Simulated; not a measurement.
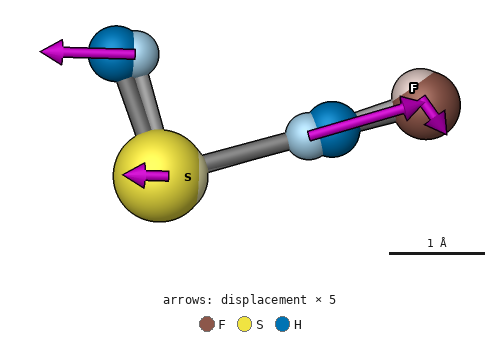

This is a relaxation of H2SF (charge −1) (coarse preliminary run). The starting structure is drawn faded, the final one solid; purple arrows show the displacements, 5 times their true length. The two geometries are superimposed by the best rigid fit.

The picture is a ball-and-stick view, seen face on.

Computed with an electronic-structure code, RKS PBE-D4/def2-SVPD. (force threshold 0.03 eV/Å; at most 250 steps)

> Describe the change and its energy.

After 6 accepted moves (7 points after the start) the energy has fallen by 25.6 kJ/mol. The largest force component goes from 1.5 to 0.0044 eV/Å. The line search rejected the trial step at point 2 of the run. An H atom moves most after the best rigid fit: 0.26 Å. By element the largest moves are H 0.26 Å, S 0.10 Å, F 0.10 Å. Some distances before and after: H–S 1.540 → 1.894 Å, F–H 1.254 → 1.028 Å, H–S 1.331 → 1.364 Å.

Time and hardware: the run behind this (4 atoms in its input) took 1.9 s on 2 threads of AMD EPYC 9R45. Launch command: `dft run in.yaml --threads 2 --pin off --events-out ev --progress --plain --max-ram 5222MiB`. The host was shared with other jobs. The program was a development build.
